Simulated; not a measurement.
# Which axis? Three views of SiTe₂

SiTe₂ in the tetragonal space group I4₁/acd, a = 7.367 Å and c = 12.520 Å. The picture shows the structure after relaxing cell and atoms with PBEsol.

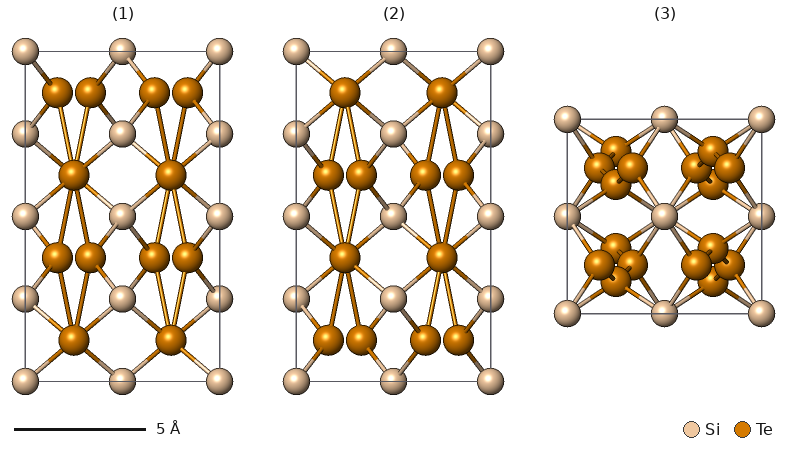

**Which panel looks down c?** Panel (3). Down c the outline of a tetragonal cell is a square, 7.37 Å on a side. The other two show rectangles of 7.37 by 12.52 Å.

Atoms that lie behind one another merge in such a view: the 39 balls drawn show at 27 places down a, 27 places down b and 25 places down c.

This arrangement was built for the calculation; it isn't taken from a measured crystal.

The run (cell relaxation, PBEsol, SiTe2, 12 atoms, k-mesh 6×6×6, cutoff 420 eV) took 1.8 min on 4 threads of Arm Neoverse V2, shared host.
